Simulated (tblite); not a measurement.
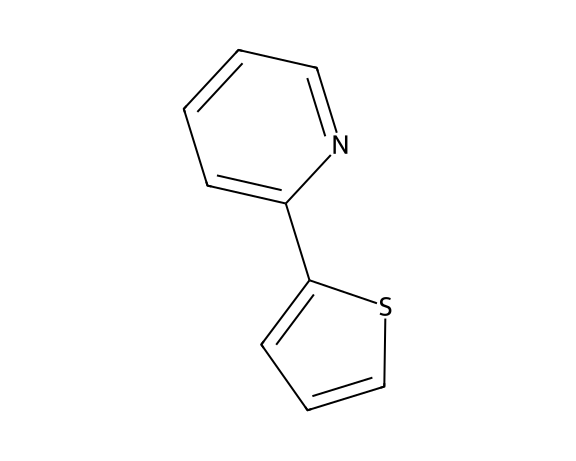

Simulated data, not a measurement (program: tblite).

2D structure.

Q: Transcribe the drawing into SMILES.

A: c1ccc(-c2cccs2)nc1

Q: What is the molecular formula?

A: C9H7NS.

Q: An optimisation with GFN2-xTB gave a structure of which point group?

A: Cs. Other conformers may differ.

Cost: the GFN2-xTB harmonic vibrations run behind this (18 atoms in its input) needed 2.4 s on 2 threads of Intel Xeon at 2.5 GHz, with a peak memory of 0.18 GiB. The host was shared with other jobs, which can slow a run.
